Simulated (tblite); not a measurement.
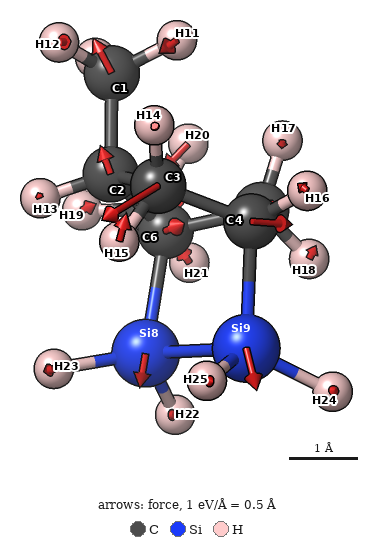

Starting geometry of C₇H₁₆Si₂ with the computed forces as red arrows. A ball-and-stick model, seen from a free direction.

Method: tblite, GFN2-xTB geometry optimisation, gas phase. 

What follows when this structure is relaxed?

Answer. It isn't relaxed: the largest force vector, on a C atom, is 2.62 eV/Å. The final displacements have little in common with the starting forces (cosine between the two patterns 0.16). The energy falls by 69.1 kJ/mol in 87 geometry steps. An H atom moves most after the best rigid fit: 0.76 Å. By element the largest moves are H 0.76 Å, C 0.30 Å, Si 0.27 Å. Some distances before and after: C–Si 1.874 → 1.934 Å, Si–Si 2.257 → 2.311 Å, C–C 1.506 → 1.551 Å, C–C 1.478 → 1.522 Å. Among the angles between lasting bonds that change: Si–Si–H 111.4° → 120.6°, H–Si–H 114.7° → 106.5°, Si–Si–H 112.1° → 120.0°. Among other motions, torsion angles change about C–C by about 25°, C–C by about 20°.

Cost: the GFN2-xTB geometry optimisation behind this (25 atoms in its input) took 1.8 s of wall time on one thread of Arm Neoverse N1, with a peak memory of 0.18 GiB. The host was shared with other jobs, which can slow a run.
